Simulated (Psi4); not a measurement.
**CH3GeNO: interaction calculation (part 1 of 2)**

The run: interaction calculation of CH3GeNO, SMILES [GeH2].N=C=O. Method and program: SAPT0/heavy-aug-cc-pVDZ, RHF (Psi4 1.11).

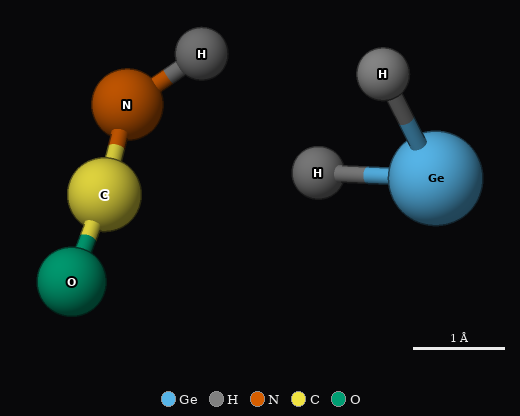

The structure (ball-and-stick view, seen at a tilt). Sticks mark near contacts.

## Input (calc.py)
```python
import psi4

psi4.set_memory('1600 MB')
psi4.set_num_threads(1)
psi4.core.set_output_file('run.log', False)

molecule = psi4.geometry("""
0 1
Ge    -0.570100     0.405100    -0.263700
H      0.783000     0.743600     0.509000
H     -0.212900    -1.148700    -0.245300
--
0 1
N      1.052790    -3.090750     0.234360
C      1.335290    -2.841010    -0.913560
O      1.640370    -2.737530    -2.028650
H      0.708510    -2.428200     0.905960
symmetry c1
no_reorient
no_com
""")

psi4.set_options(dict(basis='heavy-aug-cc-pVDZ', reference='rhf', scf_type='df', df_basis_scf='def2-universal-jkfit'))

result, w = psi4.energy("sapt0", molecule=molecule, return_wfn=True)
print(f'sapt0 energy: {result:.10f} Eh')
```

Machine: 1 thread of AMD EPYC (Zen 3), 24 GiB of memory available, shared host.

Launch command:
```bash
python calc.py
```

## Log
```
=> Loading Basis Set <=

    Name: HEAVY-AUG-CC-PVDZ
    Role: ORBITAL
    Keyword: BASIS

   => Loading Basis Set <=

    Name: HEAVY-AUG-CC-PVDZ
    Role: ORBITAL
    Keyword: BASIS

  //>>>>>>>>>>>>>>>>>>>>>>>>>>>>>>>>>>>//
  //              Dimer HF             //
  //<<<<<<<<<<<<<<<<<<<<<<<<<<<<<<<<<<<//

   => Loading Basis Set <=

    Name: HEAVY-AUG-CC-PVDZ
    Role: ORBITAL
    Keyword: BASIS

         ---------------------------------------------------------
                                   SCF
                              RHF Reference
                        1 Threads,   1525 MiB Core
         ---------------------------------------------------------

  ==> Geometry <==

    Molecular point group: c1
    Full point group: C1

    Geometry (in Angstrom), charge = 0, multiplicity = 1:

       Center              X                  Y                   Z               Mass
    ------------   -----------------  -----------------  -----------------  -----------------
         GE          -0.570100000000     0.405100000000    -0.263700000000    73.921177761000
         H            0.783000000000     0.743600000000     0.509000000000     1.007825032230
         H           -0.212900000000    -1.148700000000    -0.245300000000     1.007825032230
         N            1.052790000000    -3.090750000000     0.234360000000    14.003074004430
         C            1.335290000000    -2.841010000000    -0.913560000000    12.000000000000
         O            1.640370000000    -2.737530000000    -2.028650000000    15.994914619570
         H            0.708510000000    -2.428200000000     0.905960000000     1.007825032230

  Running in c1 symmetry.

  Rotational constants: A =      0.25855  B =      0.03327  C =      0.03093 [cm^-1]
  Rotational constants: A =   7751.18551  B =    997.28403  C =    927.22166 [MHz]
  Nuclear repulsion =  182.664457338133502

  Charge       = 0
  Multiplicity = 1
  Electrons    = 56
  Nalpha       = 28
  Nbeta        = 28

  ==> Algorithm <==

  SCF Algorithm Type is DF.
  DIIS enabled.
  MOM disabled.
  Fractional occupation disabled.
  Guess Type is SAD.
  Energy threshold   = 1.00e-08
  Density threshold  = 1.00e-08
  Integral threshold = 1.00e-12

  ==> Primary Basis <==

  Basis Set: HEAVY-AUG-CC-PVDZ
    Blend: HEAVY-AUG-CC-PVDZ
    Number of shells: 50
    Number of basis functions: 120
    Number of Cartesian functions: 129
    Spherical Harmonics?: true
    Max angular momentum: 2

   => Loading Basis Set <=

    Name: DEF2-UNIVERSAL-JKFIT
    Role: JKFIT
    Keyword: DF_BASIS_SCF

  ==> Integral Setup <==

  DFHelper Memory: AOs need 0.065 GiB; user supplied 1.118 GiB.
  SCF_SUBTYPE=INCORE selected. In-core MEM_DF algorithm will be used.
  Using in-core AOs.

  ==> MemDFJK: Density-Fitted J/K Matrices <==

    J tasked:                   Yes
    K tasked:                   Yes
    wK tasked:                   No
    Memory [MiB]:              1144
    Algorithm:                 Core
    Schwarz Cutoff:           1E-12
    Mask sparsity (%):       0.1528
    Fitting Condition:        1E-10

   => Auxiliary Basis Set <=

  Basis Set: DEF2-UNIVERSAL-JKFIT
    Blend: DEF2-UNIVERSAL-JKFIT
    Number of shells: 153
    Number of basis functions: 549
    Number of Cartesian functions: 706
    Spherical Harmonics?: true
    Max angular momentum: 5

  Minimum eigenvalue in the overlap matrix is 4.8691111950E-04.
  Reciprocal condition number of the overlap matrix is 6.8450205771E-05.
    Using symmetric orthogonalization.

  ==> Pre-Iterations <==

  SCF Guess: Superposition of Atomic Densities via on-the-fly atomic UHF (no occupation information).

   -------------------------
    Irrep   Nso     Nmo
   -------------------------
     A        120     120
   -------------------------
    Total     120     120
   -------------------------

  ==> Iterations <==

                           Total Energy        Delta E     RMS |[F,P]|

   @DF-RHF iter SAD: -2238.86560295798881   -2.23887e+03   0.00000e+00
   @DF-RHF iter   1: -2243.64133785226431   -4.77573e+00   9.14798e-03 DIIS/ADIIS
   @DF-RHF iter   2: -2244.16205781876806   -5.20720e-01   3.48044e-03 DIIS/ADIIS
   @DF-RHF iter   3: -2244.22296837491467   -6.09106e-02   8.03855e-04 DIIS/ADIIS
   @DF-RHF iter   4: -2244.22667827254691   -3.70990e-03   1.82499e-04 DIIS/ADIIS
   @DF-RHF iter   5: -2244.22715690785481   -4.78635e-04   6.83221e-05 DIIS
   @DF-RHF iter   6: -2244.22721805562787   -6.11478e-05   3.08455e-05 DIIS
   @DF-RHF iter   7: -2244.22724055252093   -2.24969e-05   1.01830e-05 DIIS
   @DF-RHF iter   8: -2244.22724463496115   -4.08244e-06   3.79556e-06 DIIS
   @DF-RHF iter   9: -2244.22724524445675   -6.09496e-07   8.97594e-07 DIIS
   @DF-RHF iter  10: -2244.22724527180708   -2.73503e-08   1.77171e-07 DIIS
   @DF-RHF iter  11: -2244.22724527253604   -7.28960e-10   5.32464e-08 DIIS
   @DF-RHF iter  12: -2244.22724527260516   -6.91216e-11   1.66898e-08 DIIS
   @DF-RHF iter  13: -2244.22724527261380   -8.64020e-12   4.89708e-09 DIIS
  Energy and wave function converged.

  ==> Post-Iterations <==

    Orbital Energies [Eh]
    ---------------------

    Doubly Occupied:

       1A   -405.313803     2A    -52.214532     3A    -46.303711
       4A    -46.301900     5A    -46.301497     6A    -20.631001
       7A    -15.594071     8A    -11.422263     9A     -7.229124
      10A     -5.206402    11A     -5.198920    12A     -5.196258
      13A     -1.673682    14A     -1.670221    15A     -1.667035
      16A     -1.661281    17A     -1.657151    18A     -1.483453
      19A     -1.263868    20A     -0.812805    21A     -0.734104
      22A     -0.694794    23A     -0.656797    24A     -0.645216
      25A     -0.489034    26A     -0.456047    27A     -0.438258
      28A     -0.349503

    Virtual:

      29A     -0.015876    30A      0.055982    31A      0.060385
      32A      0.065942    33A      0.079642    34A      0.095342
      35A      0.099853    36A      0.106355    37A      0.138147
      38A      0.146404    39A      0.160430    40A      0.172613
      41A      0.178977    42A      0.182817    43A      0.205124
      44A      0.211461    45A      0.223561    46A      0.239048
      47A      0.249696    48A      0.278157    49A      0.281458
      50A      0.298780    51A      0.315048    52A      0.331772
      53A      0.342081    54A      0.359556    55A      0.384507
      56A      0.453461    57A      0.481608    58A      0.518982
      59A      0.528177    60A      0.540970    61A      0.594448
      62A      0.607305    63A      0.643402    64A      0.667416
      65A      0.682256    66A      0.700596    67A      0.707376
      68A      0.716427    69A      0.730548    70A      0.737767
      71A      0.752426    72A      0.762694    73A      0.776389
      74A      0.813581    75A      0.875764    76A      0.895405
      77A      0.914411    78A      0.968288    79A      1.026625
      80A      1.060086    81A      1.146023    82A      1.158597
      83A      1.226176    84A      1.248686    85A      1.254700
      86A      1.279105    87A      1.435907    88A      1.526510
      89A      1.552777    90A      1.591444    91A      1.616977
      92A      1.649771    93A      1.654398    94A      1.678650
      95A      1.762604    96A      1.777248    97A      1.842238
      98A      1.852478    99A      1.954635   100A      1.978050
     101A      2.085808   102A      2.102661   103A      2.135638
     104A      2.172304   105A      2.301696   106A      2.426989
     107A      2.471784   108A      2.536011   109A      2.618373
     110A      2.812413   111A      2.858273   112A      2.926988
     113A      3.342100   114A      3.481678   115A      3.607969
     116A      3.633366   117A      3.645179   118A      3.829345
     119A      3.923656   120A      4.180882

    Final Occupation by Irrep:
              A
    DOCC [    28 ]
    NA   [    28 ]
    NB   [    28 ]

  @DF-RHF Final Energy: -2244.22724527261380

   => Energetics <=

    Nuclear Repulsion Energy =            182.6644573381335022
    One-Electron Energy =               -3487.2499385828741651
    Two-Electron Energy =                1060.3582359721265220
    Total Energy =                      -2244.2272452726137999

Computation Completed

Properties will be evaluated at   0.000000,   0.000000,   0.000000 [a0]

Properties computed using the SCF density matrix

 Multipole Moments:

 ------------------------------------------------------------------------------------
     Multipole            Electronic (a.u.)      Nuclear  (a.u.)        Total (a.u.)
 ------------------------------------------------------------------------------------

 L = 1.  Multiply by 2.5417464519 to convert [e a0] to [Debye]
 Dipole X            :        -22.1806392           21.8067592           -0.3738800
 Dipole Y            :         95.9122131          -95.3398011            0.5724120
 Dipole Z            :         52.3265507          -51.6628068            0.6637439
 Magnitude           :                                                    0.9528892

 ------------------------------------------------------------------------------------

	total time  =          3 seconds =       0.05 minutes

  //>>>>>>>>>>>>>>>>>>>>>>>>>>>>>>>>>>>//
  //            Monomer A HF           //
  //<<<<<<<<<<<<<<<<<<<<<<<<<<<<<<<<<<<//

  ==> Geometry <==

    Molecular point group: c1
    Full point group: C1

    Geometry (in Angstrom), charge = 0, multiplicity = 1:

       Center              X                  Y                   Z               Mass
    ------------   -----------------  -----------------  -----------------  -----------------
         GE          -0.570100000000     0.405100000000    -0.263700000000    73.921177761000
         H            0.783000000000     0.743600000000     0.509000000000     1.007825032230
         H           -0.212900000000    -1.148700000000    -0.245300000000     1.007825032230
      Gh(N)           1.052790000000    -3.090750000000     0.234360000000    14.003074004430
      Gh(C)           1.335290000000    -2.841010000000    -0.913560000000    12.000000000000
      Gh(O)           1.640370000000    -2.737530000000    -2.028650000000    15.994914619570
      Gh(H)           0.708510000000    -2.428200000000     0.905960000000     1.007825032230

  Running in c1 symmetry.

  Rotational constants: A =      0.25855  B =      0.03327  C =      0.03093 [cm^-1]
  Rotational constants: A =   7751.18551  B =    997.28403  C =    927.22166 [MHz]
  Nuclear repulsion =   21.473702028079792

  Charge       = 0
  Multiplicity = 1
  Electrons    = 34
  Nalpha       = 17
  Nbeta        = 17

  ==> Iterations <==

                           Total Energy        Delta E     RMS |[F,P]|

   @DF-RHF iter SAD: -2071.81763910086966   -2.07182e+03   0.00000e+00
   @DF-RHF iter   1: -2075.93999780440254   -4.12236e+00   8.28206e-03 DIIS/ADIIS
   @DF-RHF iter   2: -2076.41305723470487   -4.73059e-01   2.46572e-03 DIIS/ADIIS
   @DF-RHF iter   3: -2076.44367459621935   -3.06174e-02   1.84119e-04 DIIS/ADIIS
   @DF-RHF iter   4: -2076.44441465253158   -7.40056e-04   4.07558e-05 DIIS
   @DF-RHF iter   5: -2076.44447111963791   -5.64671e-05   8.81218e-06 DIIS
   @DF-RHF iter   6: -2076.44447392687289   -2.80723e-06   1.29889e-06 DIIS
   @DF-RHF iter   7: -2076.44447397881095   -5.19381e-08   1.66728e-07 DIIS
   @DF-RHF iter   8: -2076.44447397950307   -6.92125e-10   2.18184e-08 DIIS
   @DF-RHF iter   9: -2076.44447397952717   -2.41016e-11   1.07168e-08 DIIS
   @DF-RHF iter  10: -2076.44447397953309   -5.91172e-12   3.57630e-09 DIIS
  Energy and wave function converged.

  ==> Post-Iterations <==

    Final Occupation by Irrep:
              A
    DOCC [    17 ]
    NA   [    17 ]
    NB   [    17 ]

  @DF-RHF Final Energy: -2076.44447397953309

   => Energetics <=

    Nuclear Repulsion Energy =             21.4737020280797921
    One-Electron Energy =               -2938.0818811557746812
    Two-Electron Energy =                 840.1637051481616254
    Total Energy =                      -2076.4444739795330861

Computation Completed

Properties will be evaluated at   0.000000,   0.000000,   0.000000 [a0]

Properties computed using the SCF density matrix

 Multipole Moments:

 ------------------------------------------------------------------------------------
     Multipole            Electronic (a.u.)      Nuclear  (a.u.)        Total (a.u.)
 ------------------------------------------------------------------------------------
```

Timing: the Psi4 run behind this (7 atoms in its input) needed 14 s on one thread of AMD EPYC 7B13 (Zen 3). The machine was shared with other jobs, which can slow a run.
